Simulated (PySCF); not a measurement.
# C₆H₁₄Si: NMR shielding calculation

C₆H₁₄Si, computed with GIAO PBE0/pcSseg-1 NMR shielding, non-relativistic, gas phase (PySCF 2.14.0).

The geometry comes from this level: GFN2-xTB, NEB image 2 of 0 to 8. It belongs to a series of runs on one base structure; here: NEB image 2 of 0 to 8. Figures and captions count atoms from 1; the log counts them from 0 in places.

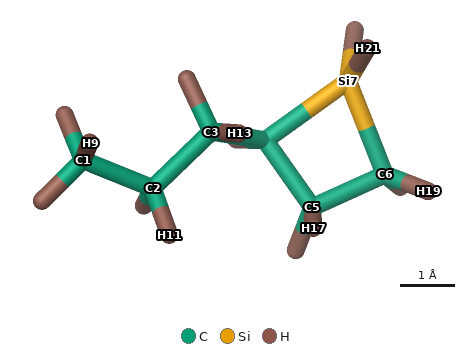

Fig. 1: The structure as given in the input (stick view, seen at a tilt; atoms are numbered from 1 in the order of the input).

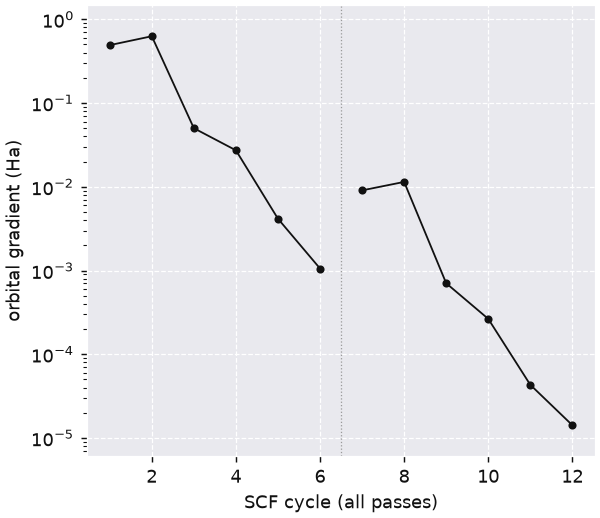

Fig. 2: Convergence of the self-consistent field: orbital gradient against the SCF cycle. The dotted line marks the change from a coarse to the final integration grid. The first 6 cycles use a coarse grid, the final grid takes over at cycle 7, and the field converges after 12 cycles in all.

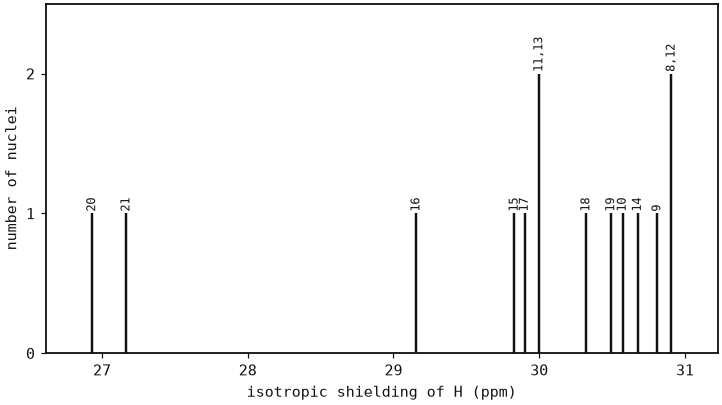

Fig. 3: Isotropic shieldings of the hydrogen nuclei in this fixed geometry, labelled by atom number; shielding grows to the right, so chemical shift grows to the left. The least shielded is H20 (26.9 ppm), the most shielded H12 (30.9 ppm).

These pictures come from the run below.

**Input file**
```
{"job": {"kind": "nmr", "xc": "PBE0", "basis": "pcSseg-1", "pop": false}, "charge": 0, "multiplicity": 1}
C      3.163600     0.102100     0.347700
C      1.809800     0.305100    -0.322400
C      0.647700     0.004600     0.634800
C     -0.590600    -0.518300    -0.080700
C     -1.305800     0.489900    -1.007400
C     -2.772300     0.205100    -0.624800
Si    -2.217300    -0.796500     0.901900
H      3.265200    -0.929400     0.679900
H      3.264400     0.750600     1.214900
H      3.975000     0.320900    -0.343500
H      1.735800     1.330700    -0.689400
H      1.746100    -0.354000    -1.190900
H      0.393200     0.908300     1.194300
H      0.973000    -0.746200     1.360100
H     -0.303200    -1.409300    -0.647000
H     -1.092400     0.350300    -2.067400
H     -1.029900     1.508700    -0.738000
H     -3.283900    -0.383200    -1.383600
H     -3.365400     1.100500    -0.456000
H     -2.708200    -2.165900     1.055900
H     -2.313700    -0.057000     2.161100
```

The first line tells a small driver script what to run in PySCF; the rest is the geometry in Å.

Run as:
```bash
OMP_NUM_THREADS=1 python <driver script> task.json out
```

**Log**
```
coarse grid: 16824 points
cycle   1  E = -525.9661914013  dE =  5.445e-01  |g| = 4.913e-01  |ddm| = 3.914e+00
cycle   2  E = -525.9259060634  dE =  4.029e-02  |g| = 6.274e-01  |ddm| = 1.098e+00
cycle   3  E = -526.0334755878  dE = -1.076e-01  |g| = 5.005e-02  |ddm| = 6.861e-01
cycle   4  E = -526.0339510579  dE = -4.755e-04  |g| = 2.726e-02  |ddm| = 7.558e-02
cycle   5  E = -526.0341339413  dE = -1.829e-04  |g| = 4.154e-03  |ddm| = 2.658e-02
cycle   6  E = -526.0341379052  dE = -3.964e-06  |g| = 1.057e-03  |ddm| = 4.729e-03
final grid: 154384 points
cycle   7  E = -526.0768545537  dE = -4.610e-05  |g| = 9.060e-03  |ddm| = 3.446e-02
cycle   8  E = -526.0768414939  dE =  1.306e-05  |g| = 1.143e-02  |ddm| = 1.914e-02
cycle   9  E = -526.0768764403  dE = -3.495e-05  |g| = 7.050e-04  |ddm| = 1.126e-02
cycle  10  E = -526.0768765501  dE = -1.098e-07  |g| = 2.648e-04  |ddm| = 9.475e-04
cycle  11  E = -526.0768765672  dE = -1.705e-08  |g| = 4.320e-05  |ddm| = 2.457e-04
cycle  12  E = -526.0768765676  dE = -4.075e-10  |g| = 1.422e-05  |ddm| = 6.794e-05
converged SCF energy = -526.0768765676

GIAO shielding tensors (ppm)
atom      isotropic    diamagn.    paramagn.     s11        s22        s33       span
  0 C      168.836     245.117     -76.281    152.679    166.980    186.849     34.170
  1 C      158.383     248.200     -89.817    135.948    163.905    175.294     39.346
  2 C      145.039     247.125    -102.086    122.626    142.523    169.968     47.343
  3 C      153.721     250.375     -96.654    132.628    157.277    171.258     38.629
  4 C      156.837     249.890     -93.053    141.099    150.457    178.954     37.855
  5 C      181.460     254.134     -72.674    163.467    178.363    202.550     39.082
  6 Si     379.548     880.758    -501.209    343.679    367.355    427.612     83.933
  7 H       30.882      29.307       1.575     26.684     29.471     36.491      9.807
  8 H       30.810      28.684       2.126     26.556     29.041     36.833     10.277
  9 H       30.572      27.208       3.364     25.757     27.642     38.316     12.559
 10 H       29.996      32.411      -2.414     25.171     30.579     34.239      9.068
 11 H       30.932      33.124      -2.192     25.383     32.454     34.959      9.576
 12 H       30.003      33.372      -3.369     25.995     30.599     33.414      7.419
 13 H       30.676      33.508      -2.833     25.394     31.287     35.346      9.952
 14 H       29.830      33.744      -3.914     26.461     30.456     32.573      6.112
 15 H       29.156      32.348      -3.192     24.351     28.535     34.582     10.231
 16 H       29.900      33.507      -3.608     25.487     30.936     33.276      7.789
 17 H       30.322      30.030       0.292     26.655     27.580     36.732     10.077
 18 H       30.493      29.729       0.764     26.193     27.369     37.917     11.724
 19 H       26.931      29.714      -2.783     24.164     24.318     32.311      8.147
 20 H       27.166      29.956      -2.790     24.695     25.536     31.267      6.572
```

**Key numbers**

| quantity | value |
| --- | --- |
| outcome | converged |
| total energy | −526.076877 hartree |
| HOMO | −7.42 eV |
| LUMO | 0.42 eV |
| dipole moment | 0.24 D |
| isotropic shielding, C | 145.0 to 181.5 ppm |
| isotropic shielding, Si | 379.5 ppm |
| isotropic shielding, H | 26.9 to 30.9 ppm |
| hardware | 1 CPU thread, shared host |
| wall time | 71 s |
| peak memory | 1 GiB |

Hardware: one thread of Intel Xeon at 2.5 GHz. The machine was shared with other jobs.
